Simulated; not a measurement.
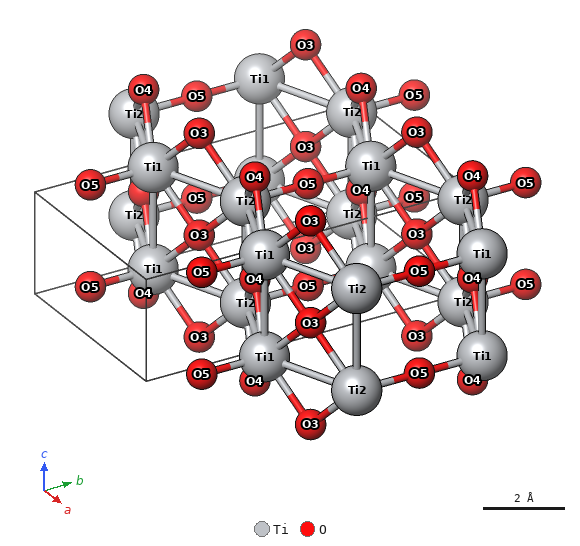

This is the input geometry for a relaxation of a crystal of Ti2O3 (a generated structure, set up in Cmmm) (coarse preliminary run). Style: ball-and-stick. Shown: the conventional cell (2 times the calculation's cell), repeated 2 × 1 × 2 with one cell outlined, from a free direction. Lengths and directions refer to the drawn axes.

Computed with DFT PBE, scalar-relativistic, plane waves, PAW.

Input
```yaml
crystal:
  lattice:
    - [2.7091558864, -4.6803623526, 0.0]
    - [2.7091558864, 4.6803623526, 0.0]
    - [0.0, 0.0, 2.8611103175]
  atoms:
    - { symbol: Ti, position: [0.3064578129, 0.6935421871, 0.5] }
    - { symbol: Ti, position: [0.6935421871, 0.3064578129, 0.5] }
    - { symbol: O, position: [0.5, 0.0, 0.0] }
    - { symbol: O, position: [0.0, 0.5, 0.0] }
    - { symbol: O, position: [0.5, 0.5, 0.5] }
basis:
  ecutwfc: 420
kpoints:
  mp_grid: { grid: [4, 4, 6] }
hamiltonian:
  xc: pbe
scf:
  occupations: { method: gaussian, width: 0.1 }
  lower_state_search: "off"
output:
  forces: true
  stress: true
  eigenvalues: true
relax:
  adjacent_minimum: "off"
  f_tol: 0.04
  max_steps: 70
  cell: { stress_tol: 0.4 }
```

Run as
```bash
dft run input.yaml --threads 1 --pin off --max-ram 2560MiB --backend cpu --events-out ev --progress --plain --runs-dir out
```

Where does the relaxation end?

Answer. Over 2 accepted moves (3 points after the start) the energy falls by 3.3 meV per atom. Largest force component: 0.093 eV/Å at the start, 0.025 eV/Å at the end. Pressure: 0.01 GPa at the start and 0.04 GPa at the end. The SCF was repeated once at an unchanged geometry on a basis and grid sized afresh for the cell, which shifted the energy by 0.3 meV per atom at most. The largest moves relative to the cell, 0.008 Å, are those of Ti1 and Ti2. Ti2 goes along +b. O stays in place. The drawn cell changes as follows: a 5.418 → 5.500 Å (+1.5 %), b 9.361 → 9.395 Å (+0.4 %), c 2.861 → 2.817 Å (−1.6 %); the volume changes by +0.3 %. Among the contacts that change: Ti1–Ti2 2.908 → 2.954 Å, Ti1–Ti1 2.861 → 2.817 Å. The space group stays Cmmm (No. 65). Cost: 5.3 s on 1 thread of AMD EPYC 9R45 96-Core Processor (Zen 5) (shared host), peak memory 0.41 GiB.

The structure at the end:

```xyz
5
Lattice="2.7502 -4.6977 0.0000 2.7502 4.6977 0.0000 0.0000 0.0000 2.8166" Properties=species:S:1:pos:R:3 pbc="T T T"
Ti    2.7502    1.8104    1.4083
Ti    2.7502   -1.8104    1.4083
O     4.1254    2.3489    0.0000
O     4.1254   -2.3489    0.0000
O     2.7502    0.0000    1.4083
```

After the run, drawn alike:

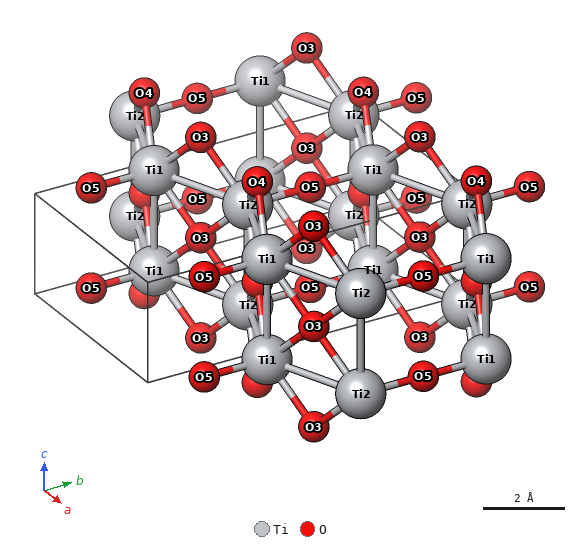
